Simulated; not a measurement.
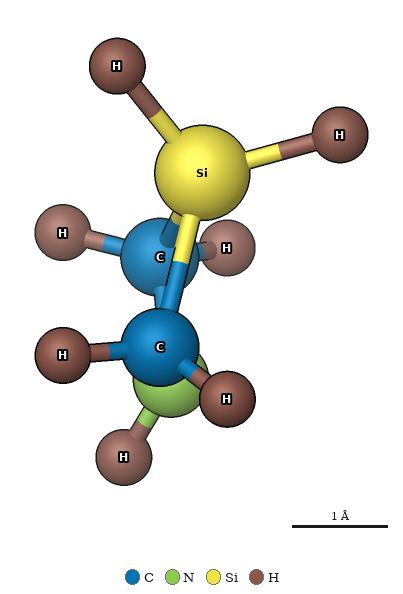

Fig. 1: The structure as given in the input (ball-and-stick view, seen at an oblique angle).

Run report: C2H7NSi, molecular dynamics (part 1 of 3)

C2H7NSi, SMILES C1NC[SiH2]1, computed with RKS PBE-D4/6-31G.

It belongs to a series of runs on one base structure; here: dynamics from the start.

## The input
```yaml
crystal:
  periodic: [false, false, false]
  atoms:
    - { symbol: C, position_ang: [-0.393723, 1.127732, -0.253224] }
    - { symbol: "N", position_ang: [-0.403369, 0.377257, 1.031757] }
    - { symbol: C, position_ang: [0.379287, -0.865937, 0.794277] }
    - { symbol: Si, position_ang: [0.086736, -0.561061, -1.1155] }
    - { symbol: H, position_ang: [-1.365451, 1.580217, -0.512102] }
    - { symbol: H, position_ang: [0.401521, 1.89901, -0.35761] }
    - { symbol: H, position_ang: [-0.258776, 0.89195, 1.904506] }
    - { symbol: H, position_ang: [1.456084, -0.820519, 1.071099] }
    - { symbol: H, position_ang: [-0.067562, -1.766942, 1.24633] }
    - { symbol: H, position_ang: [1.284664, -0.58539, -2.045975] }
    - { symbol: H, position_ang: [-1.05401, -1.333318, -1.742857] }
basis:
  gaussian: { orbitals: "6-31G" }
hamiltonian:
  xc: pbe
  dispersion: d4
md:
  timestep: 1.0
  n_steps: 600
  ensemble: nve
  temperature: 300.0
  initial_velocities: maxwell_boltzmann
  seed: 159782
scf:
  lower_state_search: "off"
```

Hardware: 1 thread of Arm Neoverse V2, 24 GiB of memory available, shared host.

Launched with:
```bash
dft run input.yaml --threads 1 --pin off --max-ram 2048MiB --backend cpu --events-out ev --progress --plain --runs-dir out
```

## The program's output
```
Engine: dft, aarch64-unknown-linux-gnu
Functional definition: PBE
  parameter kappa = 0.804
  parameter beta = 0.06672455060314922
  exchange = pbe_x(kappa = kappa, mu = beta*pi^2/3)
  correlation = pbe_c(beta = beta)
these checks for a lower state are left out or cut short: stability, starts, cluster_reference, orbital_swaps, neighbouring_geometries, increment
805 factors; integrals over basis functions are off by at most 1.8e-4 eV
mean field evaluation 1: about -11534.2914 eV, gradient 6.0e1 eV
mean field evaluation 2: about -11464.4446 eV, gradient 1.5e2 eV
mean field evaluation 4: about -11542.8551 eV, gradient 1.2e1 eV
mean field evaluation 8: about -11543.1933 eV, gradient 1.2e-1 eV
mean field evaluation 16: about -11543.1934 eV, gradient 2.5e-6 eV
mean field -11543.19337469 eV, -424.2045322622 hartree, gradient 2.5e-6 eV, S^2 0.000000; 0 other end points of the search recorded, 0 dependent functions left out
the calculation of the forces begins
reference -11543.19340380 eV, -424.2045333323 hartree; 20, 20 occupied and 34, 34 virtual orbitals, 805 factors
md step     0: t =     0.00 fs  T =   300.0 K  F+E_penalty+E_count = -11543.40523763 eV  E_kin = 0.349002 eV  conserved = -11543.05623563 eV  (15 SCF iters)
these checks for a lower state are left out or cut short: stability, starts, cluster_reference, orbital_swaps, neighbouring_geometries, increment
805 factors; integrals over basis functions are off by at most 1.7e-4 eV
mean field -11543.15608777 eV, -424.2031619932 hartree, gradient 2.0e-6 eV, S^2 0.000000; 0 other end points of the search recorded, 0 dependent functions left out
the calculation of the forces begins
reference -11543.15611697 eV, -424.2031630662 hartree; 20, 20 occupied and 34, 34 virtual orbitals, 805 factors
md step     1: t =     1.00 fs  T =   269.9 K  F+E_penalty+E_count = -11543.36780129 eV  E_kin = 0.313986 eV  conserved = -11543.05381480 eV  (18 SCF iters, 3 dispersion substeps)
[... from here on the SCF iterations and repeated set-up lines of each step are left out, up to the last step ...]
md step     2: t =     2.00 fs  T =   212.9 K  F+E_penalty+E_count = -11543.29629238 eV  E_kin = 0.247663 eV  conserved = -11543.04862906 eV  (18 SCF iters, 3 dispersion substeps)
md step     3: t =     3.00 fs  T =   184.4 K  F+E_penalty+E_count = -11543.26360403 eV  E_kin = 0.214467 eV  conserved = -11543.04913694 eV  (18 SCF iters, 3 dispersion substeps)
md step     4: t =     4.00 fs  T =   182.4 K  F+E_penalty+E_count = -11543.26505901 eV  E_kin = 0.212235 eV  conserved = -11543.05282364 eV  (18 SCF iters, 3 dispersion substeps)
md step     5: t =     5.00 fs  T =   167.5 K  F+E_penalty+E_count = -11543.24796500 eV  E_kin = 0.194826 eV  conserved = -11543.05313920 eV  (17 SCF iters, 3 dispersion substeps)
md step     6: t =     6.00 fs  T =   131.1 K  F+E_penalty+E_count = -11543.20336233 eV  E_kin = 0.152504 eV  conserved = -11543.05085852 eV  (18 SCF iters, 3 dispersion substeps)
md step     7: t =     7.00 fs  T =    98.5 K  F+E_penalty+E_count = -11543.16346162 eV  E_kin = 0.114545 eV  conserved = -11543.04891699 eV  (18 SCF iters, 3 dispersion substeps)
md step     8: t =     8.00 fs  T =    93.2 K  F+E_penalty+E_count = -11543.15756396 eV  E_kin = 0.108473 eV  conserved = -11543.04909126 eV  (18 SCF iters, 3 dispersion substeps)
md step     9: t =     9.00 fs  T =   112.8 K  F+E_penalty+E_count = -11543.18270051 eV  E_kin = 0.131205 eV  conserved = -11543.05149546 eV  (18 SCF iters, 3 dispersion substeps)
md step    10: t =    10.00 fs  T =   129.8 K  F+E_penalty+E_count = -11543.20423604 eV  E_kin = 0.150966 eV  conserved = -11543.05327026 eV  (18 SCF iters, 3 dispersion substeps)
md step    11: t =    11.00 fs  T =   127.3 K  F+E_penalty+E_count = -11543.19953998 eV  E_kin = 0.148061 eV  conserved = -11543.05147918 eV  (18 SCF iters, 3 dispersion substeps)
md step    12: t =    12.00 fs  T =   123.6 K  F+E_penalty+E_count = -11543.19385082 eV  E_kin = 0.143781 eV  conserved = -11543.05006932 eV  (18 SCF iters, 3 dispersion substeps)
md step    13: t =    13.00 fs  T =   133.4 K  F+E_penalty+E_count = -11543.20690851 eV  E_kin = 0.155224 eV  conserved = -11543.05168419 eV  (18 SCF iters, 3 dispersion substeps)
md step    14: t =    14.00 fs  T =   143.1 K  F+E_penalty+E_count = -11543.21853393 eV  E_kin = 0.166439 eV  conserved = -11543.05209533 eV  (18 SCF iters, 3 dispersion substeps)
md step    15: t =    15.00 fs  T =   144.6 K  F+E_penalty+E_count = -11543.21965206 eV  E_kin = 0.168262 eV  conserved = -11543.05138978 eV  (18 SCF iters, 3 dispersion substeps)
md step    16: t =    16.00 fs  T =   143.5 K  F+E_penalty+E_count = -11543.21811056 eV  E_kin = 0.166920 eV  conserved = -11543.05119012 eV  (18 SCF iters, 3 dispersion substeps)
md step    17: t =    17.00 fs  T =   142.6 K  F+E_penalty+E_count = -11543.21711730 eV  E_kin = 0.165892 eV  conserved = -11543.05122544 eV  (18 SCF iters, 3 dispersion substeps)
md step    18: t =    18.00 fs  T =   141.1 K  F+E_penalty+E_count = -11543.21560077 eV  E_kin = 0.164163 eV  conserved = -11543.05143728 eV  (18 SCF iters, 3 dispersion substeps)
md step    19: t =    19.00 fs  T =   135.8 K  F+E_penalty+E_count = -11543.20976862 eV  E_kin = 0.157979 eV  conserved = -11543.05178930 eV  (18 SCF iters, 3 dispersion substeps)
md step    20: t =    20.00 fs  T =   125.4 K  F+E_penalty+E_count = -11543.19678769 eV  E_kin = 0.145934 eV  conserved = -11543.05085398 eV  (18 SCF iters, 3 dispersion substeps)
md step    21: t =    21.00 fs  T =   123.8 K  F+E_penalty+E_count = -11543.19320284 eV  E_kin = 0.144047 eV  conserved = -11543.04915622 eV  (18 SCF iters, 3 dispersion substeps)
md step    22: t =    22.00 fs  T =   145.8 K  F+E_penalty+E_count = -11543.22075379 eV  E_kin = 0.169611 eV  conserved = -11543.05114253 eV  (18 SCF iters, 3 dispersion substeps)
md step    23: t =    23.00 fs  T =   168.9 K  F+E_penalty+E_count = -11543.25075550 eV  E_kin = 0.196455 eV  conserved = -11543.05430098 eV  (18 SCF iters, 3 dispersion substeps)
md step    24: t =    24.00 fs  T =   159.8 K  F+E_penalty+E_count = -11543.23896973 eV  E_kin = 0.185850 eV  conserved = -11543.05311981 eV  (19 SCF iters, 3 dispersion substeps)
md step    25: t =    25.00 fs  T =   129.3 K  F+E_penalty+E_count = -11543.20011522 eV  E_kin = 0.150386 eV  conserved = -11543.04972918 eV  (18 SCF iters, 3 dispersion substeps)
md step    26: t =    26.00 fs  T =   115.3 K  F+E_penalty+E_count = -11543.18271928 eV  E_kin = 0.134176 eV  conserved = -11543.04854314 eV  (18 SCF iters, 3 dispersion substeps)
md step    27: t =    27.00 fs  T =   133.1 K  F+E_penalty+E_count = -11543.20510625 eV  E_kin = 0.154799 eV  conserved = -11543.05030720 eV  (18 SCF iters, 3 dispersion substeps)
md step    28: t =    28.00 fs  T =   162.0 K  F+E_penalty+E_count = -11543.24129926 eV  E_kin = 0.188463 eV  conserved = -11543.05283644 eV  (19 SCF iters, 3 dispersion substeps)
md step    29: t =    29.00 fs  T =   171.5 K  F+E_penalty+E_count = -11543.25318863 eV  E_kin = 0.199542 eV  conserved = -11543.05364664 eV  (19 SCF iters, 3 dispersion substeps)
md step    30: t =    30.00 fs  T =   154.6 K  F+E_penalty+E_count = -11543.23098974 eV  E_kin = 0.179894 eV  conserved = -11543.05109540 eV  (18 SCF iters, 3 dispersion substeps)
md step    31: t =    31.00 fs  T =   142.4 K  F+E_penalty+E_count = -11543.21396862 eV  E_kin = 0.165716 eV  conserved = -11543.04825223 eV  (18 SCF iters, 3 dispersion substeps)
md step    32: t =    32.00 fs  T =   163.4 K  F+E_penalty+E_count = -11543.24075131 eV  E_kin = 0.190127 eV  conserved = -11543.05062414 eV  (18 SCF iters, 3 dispersion substeps)
md step    33: t =    33.00 fs  T =   192.6 K  F+E_penalty+E_count = -11543.27830146 eV  E_kin = 0.224092 eV  conserved = -11543.05420908 eV  (18 SCF iters, 3 dispersion substeps)
md step    34: t =    34.00 fs  T =   189.6 K  F+E_penalty+E_count = -11543.27430724 eV  E_kin = 0.220618 eV  conserved = -11543.05368895 eV  (18 SCF iters, 3 dispersion substeps)
md step    35: t =    35.00 fs  T =   157.2 K  F+E_penalty+E_count = -11543.23352031 eV  E_kin = 0.182879 eV  conserved = -11543.05064136 eV  (18 SCF iters, 3 dispersion substeps)
md step    36: t =    36.00 fs  T =   131.5 K  F+E_penalty+E_count = -11543.20126697 eV  E_kin = 0.152931 eV  conserved = -11543.04833605 eV  (18 SCF iters, 3 dispersion substeps)
md step    37: t =    37.00 fs  T =   140.2 K  F+E_penalty+E_count = -11543.21219534 eV  E_kin = 0.163042 eV  conserved = -11543.04915312 eV  (18 SCF iters, 3 dispersion substeps)
md step    38: t =    38.00 fs  T =   172.4 K  F+E_penalty+E_count = -11543.25328785 eV  E_kin = 0.200553 eV  conserved = -11543.05273532 eV  (18 SCF iters, 3 dispersion substeps)
md step    39: t =    39.00 fs  T =   187.1 K  F+E_penalty+E_count = -11543.27237837 eV  E_kin = 0.217648 eV  conserved = -11543.05473038 eV  (18 SCF iters, 3 dispersion substeps)
md step    40: t =    40.00 fs  T =   164.9 K  F+E_penalty+E_count = -11543.24335793 eV  E_kin = 0.191812 eV  conserved = -11543.05154554 eV  (18 SCF iters, 3 dispersion substeps)
md step    41: t =    41.00 fs  T =   141.0 K  F+E_penalty+E_count = -11543.21222857 eV  E_kin = 0.164029 eV  conserved = -11543.04819946 eV  (18 SCF iters, 3 dispersion substeps)
md step    42: t =    42.00 fs  T =   149.6 K  F+E_penalty+E_count = -11543.22470343 eV  E_kin = 0.174061 eV  conserved = -11543.05064271 eV  (18 SCF iters, 3 dispersion substeps)
md step    43: t =    43.00 fs  T =   168.3 K  F+E_penalty+E_count = -11543.24915647 eV  E_kin = 0.195844 eV  conserved = -11543.05331236 eV  (18 SCF iters, 3 dispersion substeps)
md step    44: t =    44.00 fs  T =   166.1 K  F+E_penalty+E_count = -11543.24567119 eV  E_kin = 0.193202 eV  conserved = -11543.05246896 eV  (18 SCF iters, 3 dispersion substeps)
md step    45: t =    45.00 fs  T =   148.1 K  F+E_penalty+E_count = -11543.22294623 eV  E_kin = 0.172258 eV  conserved = -11543.05068844 eV  (18 SCF iters, 3 dispersion substeps)
md step    46: t =    46.00 fs  T =   135.1 K  F+E_penalty+E_count = -11543.20719793 eV  E_kin = 0.157128 eV  conserved = -11543.05006947 eV  (18 SCF iters, 3 dispersion substeps)
md step    47: t =    47.00 fs  T =   135.3 K  F+E_penalty+E_count = -11543.20833741 eV  E_kin = 0.157378 eV  conserved = -11543.05095923 eV  (18 SCF iters, 3 dispersion substeps)
md step    48: t =    48.00 fs  T =   137.5 K  F+E_penalty+E_count = -11543.21263291 eV  E_kin = 0.159953 eV  conserved = -11543.05268005 eV  (18 SCF iters, 3 dispersion substeps)
md step    49: t =    49.00 fs  T =   123.5 K  F+E_penalty+E_count = -11543.19631909 eV  E_kin = 0.143721 eV  conserved = -11543.05259798 eV  (18 SCF iters, 3 dispersion substeps)
md step    50: t =    50.00 fs  T =    99.5 K  F+E_penalty+E_count = -11543.16507977 eV  E_kin = 0.115704 eV  conserved = -11543.04937594 eV  (18 SCF iters, 3 dispersion substeps)
md step    51: t =    51.00 fs  T =    99.1 K  F+E_penalty+E_count = -11543.16416405 eV  E_kin = 0.115324 eV  conserved = -11543.04884027 eV  (18 SCF iters, 3 dispersion substeps)
md step    52: t =    52.00 fs  T =   127.5 K  F+E_penalty+E_count = -11543.20043513 eV  E_kin = 0.148340 eV  conserved = -11543.05209530 eV  (18 SCF iters, 3 dispersion substeps)
md step    53: t =    53.00 fs  T =   150.7 K  F+E_penalty+E_count = -11543.22835865 eV  E_kin = 0.175261 eV  conserved = -11543.05309764 eV  (18 SCF iters, 3 dispersion substeps)
md step    54: t =    54.00 fs  T =   153.1 K  F+E_penalty+E_count = -11543.22961466 eV  E_kin = 0.178074 eV  conserved = -11543.05154099 eV  (18 SCF iters, 3 dispersion substeps)
md step    55: t =    55.00 fs  T =   150.2 K  F+E_penalty+E_count = -11543.22496816 eV  E_kin = 0.174769 eV  conserved = -11543.05019947 eV  (18 SCF iters, 3 dispersion substeps)
md step    56: t =    56.00 fs  T =   158.2 K  F+E_penalty+E_count = -11543.23459486 eV  E_kin = 0.183999 eV  conserved = -11543.05059624 eV  (18 SCF iters, 3 dispersion substeps)
md step    57: t =    57.00 fs  T =   172.2 K  F+E_penalty+E_count = -11543.25277275 eV  E_kin = 0.200278 eV  conserved = -11543.05249461 eV  (18 SCF iters, 3 dispersion substeps)
md step    58: t =    58.00 fs  T =   171.0 K  F+E_penalty+E_count = -11543.25247514 eV  E_kin = 0.198935 eV  conserved = -11543.05354020 eV  (18 SCF iters, 3 dispersion substeps)
md step    59: t =    59.00 fs  T =   147.2 K  F+E_penalty+E_count = -11543.22232508 eV  E_kin = 0.171231 eV  conserved = -11543.05109409 eV  (18 SCF iters, 3 dispersion substeps)
md step    60: t =    60.00 fs  T =   129.3 K  F+E_penalty+E_count = -11543.19920877 eV  E_kin = 0.150475 eV  conserved = -11543.04873358 eV  (18 SCF iters, 3 dispersion substeps)
md step    61: t =    61.00 fs  T =   140.0 K  F+E_penalty+E_count = -11543.21434126 eV  E_kin = 0.162860 eV  conserved = -11543.05148175 eV  (18 SCF iters, 3 dispersion substeps)
md step    62: t =    62.00 fs  T =   152.4 K  F+E_penalty+E_count = -11543.23092173 eV  E_kin = 0.177240 eV  conserved = -11543.05368179 eV  (18 SCF iters, 3 dispersion substeps)
md step    63: t =    63.00 fs  T =   140.4 K  F+E_penalty+E_count = -11543.21533647 eV  E_kin = 0.163302 eV  conserved = -11543.05203413 eV  (18 SCF iters, 3 dispersion substeps)
md step    64: t =    64.00 fs  T =   118.3 K  F+E_penalty+E_count = -11543.18751685 eV  E_kin = 0.137649 eV  conserved = -11543.04986745 eV  (18 SCF iters, 3 dispersion substeps)
md step    65: t =    65.00 fs  T =   111.9 K  F+E_penalty+E_count = -11543.17942663 eV  E_kin = 0.130127 eV  conserved = -11543.04929918 eV  (18 SCF iters, 3 dispersion substeps)
md step    66: t =    66.00 fs  T =   128.1 K  F+E_penalty+E_count = -11543.19965777 eV  E_kin = 0.149008 eV  conserved = -11543.05064964 eV  (18 SCF iters, 3 dispersion substeps)
md step    67: t =    67.00 fs  T =   149.7 K  F+E_penalty+E_count = -11543.22709208 eV  E_kin = 0.174121 eV  conserved = -11543.05297127 eV  (18 SCF iters, 3 dispersion substeps)
md step    68: t =    68.00 fs  T =   151.5 K  F+E_penalty+E_count = -11543.22925093 eV  E_kin = 0.176209 eV  conserved = -11543.05304178 eV  (18 SCF iters, 3 dispersion substeps)
md step    69: t =    69.00 fs  T =   137.1 K  F+E_penalty+E_count = -11543.20930614 eV  E_kin = 0.159472 eV  conserved = -11543.04983371 eV  (18 SCF iters, 3 dispersion substeps)
md step    70: t =    70.00 fs  T =   139.2 K  F+E_penalty+E_count = -11543.21176555 eV  E_kin = 0.161985 eV  conserved = -11543.04978069 eV  (18 SCF iters, 3 dispersion substeps)
md step    71: t =    71.00 fs  T =   158.3 K  F+E_penalty+E_count = -11543.23732256 eV  E_kin = 0.184203 eV  conserved = -11543.05311941 eV  (18 SCF iters, 3 dispersion substeps)
md step    72: t =    72.00 fs  T =   160.6 K  F+E_penalty+E_count = -11543.24007942 eV  E_kin = 0.186877 eV  conserved = -11543.05320250 eV  (18 SCF iters, 3 dispersion substeps)
md step    73: t =    73.00 fs  T =   141.6 K  F+E_penalty+E_count = -11543.21533949 eV  E_kin = 0.164754 eV  conserved = -11543.05058596 eV  (18 SCF iters, 3 dispersion substeps)
md step    74: t =    74.00 fs  T =   129.2 K  F+E_penalty+E_count = -11543.19936422 eV  E_kin = 0.150302 eV  conserved = -11543.04906270 eV  (19 SCF iters, 3 dispersion substeps)
md step    75: t =    75.00 fs  T =   141.6 K  F+E_penalty+E_count = -11543.21487199 eV  E_kin = 0.164761 eV  conserved = -11543.05011076 eV  (19 SCF iters, 3 dispersion substeps)
md step    76: t =    76.00 fs  T =   166.4 K  F+E_penalty+E_count = -11543.24618417 eV  E_kin = 0.193532 eV  conserved = -11543.05265186 eV  (18 SCF iters, 3 dispersion substeps)
md step    77: t =    77.00 fs  T =   173.9 K  F+E_penalty+E_count = -11543.25607779 eV  E_kin = 0.202300 eV  conserved = -11543.05377800 eV  (18 SCF iters, 3 dispersion substeps)
md step    78: t =    78.00 fs  T =   155.0 K  F+E_penalty+E_count = -11543.23134229 eV  E_kin = 0.180300 eV  conserved = -11543.05104247 eV  (18 SCF iters, 3 dispersion substeps)
md step    79: t =    79.00 fs  T =   140.2 K  F+E_penalty+E_count = -11543.21200072 eV  E_kin = 0.163126 eV  conserved = -11543.04887454 eV  (18 SCF iters, 3 dispersion substeps)
md step    80: t =    80.00 fs  T =   150.2 K  F+E_penalty+E_count = -11543.22663076 eV  E_kin = 0.174773 eV  conserved = -11543.05185765 eV  (18 SCF iters, 3 dispersion substeps)
md step    81: t =    81.00 fs  T =   156.3 K  F+E_penalty+E_count = -11543.23561171 eV  E_kin = 0.181851 eV  conserved = -11543.05376101 eV  (18 SCF iters, 3 dispersion substeps)
md step    82: t =    82.00 fs  T =   136.4 K  F+E_penalty+E_count = -11543.21028328 eV  E_kin = 0.158637 eV  conserved = -11543.05164593 eV  (18 SCF iters, 3 dispersion substeps)
md step    83: t =    83.00 fs  T =   111.9 K  F+E_penalty+E_count = -11543.17915053 eV  E_kin = 0.130150 eV  conserved = -11543.04900080 eV  (18 SCF iters, 3 dispersion substeps)
md step    84: t =    84.00 fs  T =   114.5 K  F+E_penalty+E_count = -11543.18184139 eV  E_kin = 0.133212 eV  conserved = -11543.04862979 eV  (18 SCF iters, 3 dispersion substeps)
md step    85: t =    85.00 fs  T =   148.5 K  F+E_penalty+E_count = -11543.22382406 eV  E_kin = 0.172768 eV  conserved = -11543.05105580 eV  (18 SCF iters, 3 dispersion substeps)
md step    86: t =    86.00 fs  T =   184.0 K  F+E_penalty+E_count = -11543.26816671 eV  E_kin = 0.214047 eV  conserved = -11543.05412008 eV  (18 SCF iters, 3 dispersion substeps)
md step    87: t =    87.00 fs  T =   186.7 K  F+E_penalty+E_count = -11543.27093426 eV  E_kin = 0.217221 eV  conserved = -11543.05371349 eV  (18 SCF iters, 3 dispersion substeps)
md step    88: t =    88.00 fs  T =   164.3 K  F+E_penalty+E_count = -11543.24065408 eV  E_kin = 0.191128 eV  conserved = -11543.04952572 eV  (18 SCF iters, 3 dispersion substeps)
md step    89: t =    89.00 fs  T =   160.9 K  F+E_penalty+E_count = -11543.23581975 eV  E_kin = 0.187176 eV  conserved = -11543.04864387 eV  (18 SCF iters, 3 dispersion substeps)
md step    90: t =    90.00 fs  T =   186.8 K  F+E_penalty+E_count = -11543.26944003 eV  E_kin = 0.217334 eV  conserved = -11543.05210604 eV  (18 SCF iters, 3 dispersion substeps)
md step    91: t =    91.00 fs  T =   206.4 K  F+E_penalty+E_count = -11543.29378203 eV  E_kin = 0.240122 eV  conserved = -11543.05365993 eV  (18 SCF iters, 3 dispersion substeps)
md step    92: t =    92.00 fs  T =   198.3 K  F+E_penalty+E_count = -11543.28314697 eV  E_kin = 0.230745 eV  conserved = -11543.05240171 eV  (18 SCF iters, 3 dispersion substeps)
md step    93: t =    93.00 fs  T =   175.7 K  F+E_penalty+E_count = -11543.25482813 eV  E_kin = 0.204434 eV  conserved = -11543.05039440 eV  (18 SCF iters, 3 dispersion substeps)
md step    94: t =    94.00 fs  T =   163.4 K  F+E_penalty+E_count = -11543.23953986 eV  E_kin = 0.190088 eV  conserved = -11543.04945147 eV  (18 SCF iters, 3 dispersion substeps)
md step    95: t =    95.00 fs  T =   171.9 K  F+E_penalty+E_count = -11543.25089636 eV  E_kin = 0.199992 eV  conserved = -11543.05090454 eV  (18 SCF iters, 3 dispersion substeps)
md step    96: t =    96.00 fs  T =   183.6 K  F+E_penalty+E_count = -11543.26702372 eV  E_kin = 0.213620 eV  conserved = -11543.05340391 eV  (18 SCF iters, 3 dispersion substeps)
md step    97: t =    97.00 fs  T =   173.2 K  F+E_penalty+E_count = -11543.25424395 eV  E_kin = 0.201517 eV  conserved = -11543.05272701 eV  (18 SCF iters, 3 dispersion substeps)
```

Time and hardware: the PBE-D4/6-31G dynamics run behind this (11 atoms in its input) took 16 min of wall time on one thread of Arm Neoverse V2. The machine was shared, so the time is rough. The program was a development build.
